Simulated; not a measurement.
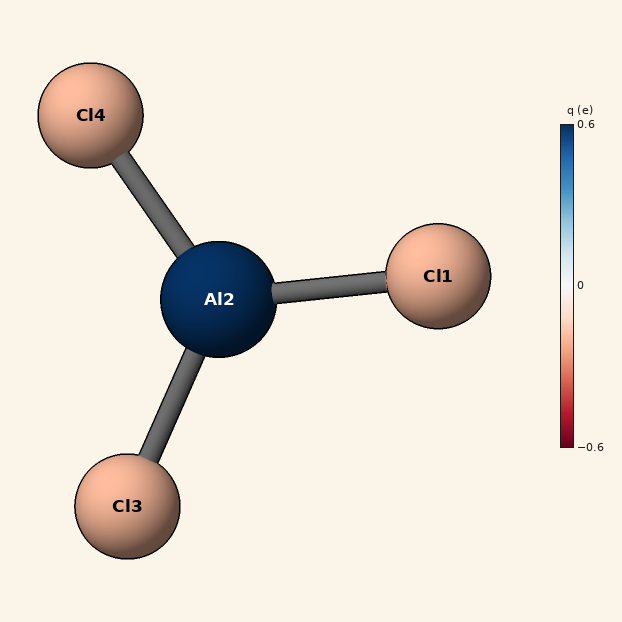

Atoms are coloured by their Mulliken charges. The geometry was computed by an optimisation with PBE0-D4/def2-TZVP. No frequency run is at hand to confirm it as a minimum. Method: RKS PBE0-D4/def2-TZVP.

List the Mulliken charges.

| atom | value (e) |
| --- | --- |
| Cl1 | −0.20 |
| Al2 | 0.59 |
| Cl3 | −0.20 |
| Cl4 | −0.20 |

Mulliken values depend strongly on the basis set and can even reverse the polarity of a bond.

Timing: a run of the PBE0-D4/def2-TZVP relaxation behind this (4 atoms in its input) needed 9.5 s (wall time) on 4 threads of Arm Neoverse V1. The host was shared, so the time is rough. The program was a development build.
